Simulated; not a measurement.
Consider ZrSe2 (1T monolayer).

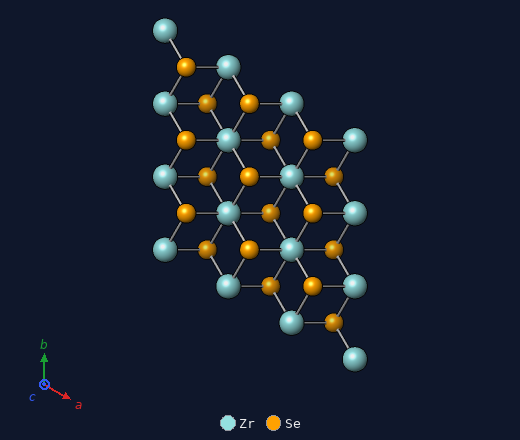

The structure (zirconium light teal, selenium orange). 3×3×1 cells are drawn. Some periodic images of atoms are drawn too.

The cell holds 3 atoms: 1 Zr and 2 Se. Cell: a = 3.764 Å, b = 3.764 Å, c = 29.600 Å, α = 90.0°, β = 90.0°, γ = 120.0°. Vacuum lies along c.

```
Zr Se
1.0
     3.76366    0.00000    0.00000
    -1.88183    3.25942    0.00000
     0.00000    0.00000   29.60000
Zr Se
1 2
Direct
  0.00000 0.00000 0.50000
  0.33333 0.66667 0.55365
  0.66667 0.33333 0.44635
```

The structure was relaxed with PBE-D3(BJ). The runs that relaxed it are not among those shown.

Gaps computed with an electronic-structure code without a self-energy: PBE 0.40 eV, PBE+SOC 0.24 eV and HSE06 1.06 eV.

Question: What gap should G0W0 on PBE give (6×6×1 mesh, 535 empty bands, screening to 75 eV, PAW set soft_1 files)?

About 1.20 eV: on its mesh the run moves the gap from 0.40 eV by +0.80 eV. Among the scalar-relativistic levels given, HSE06 is nearest (−0.14 eV). Spin-orbit coupling is not in that value; its −0.16 eV at the PBE level would bring it to about 1.05 eV. Bands and cutoff are finite, so the gap is not at the basis limit. The miss can reach some tenths of an eV and take either sign; the mesh is an error of its own. The mesh in the plane is coarse for a sheet; gap and any exciton binding can still move on denser ones. The many-body steps are scalar-relativistic: spin-orbit coupling is not in them.

Measured cost of this study's runs, whether or not they are used above (ZrSe2, 3 atoms, k-mesh 6×6×1, cutoff 420 eV), all on 8 threads of Arm Neoverse V1, shared host:

| run | level | empty bands | screening cutoff | frequencies | wall time |
| --- | --- | --- | --- | --- | --- |
| SCF and bands | PBE | – | – | – | 1.8 s |
| G0W0 | PBE | 535 | 75 eV | contour deformation | 2.3 min |
| SCF and bands | HSE06 | – | – | – | 40 s |
| SCF and bands | PBE, spin-orbit | – | – | – | 7.9 s |

[Paths, hosts, dates, memory and timing lines, banners, echoed tables and standing remarks are left out of the program output.]

[Logs are printed without paths, hosts, clocks, repeated set-up lines and the standing remarks that a program may print on its own settings, such as how far it seeks lower states.]

[Runs of the session that timed out or met a known fault of the program may be left out.]

[Cells called generated may have been cut or substituted from an entry of the Crystallography Open Database or the Materials Project.]

[Hosts, paths, dates, database ids (printed as entryN), source tags and the programs' standing remarks are cut or masked in the printed files.]
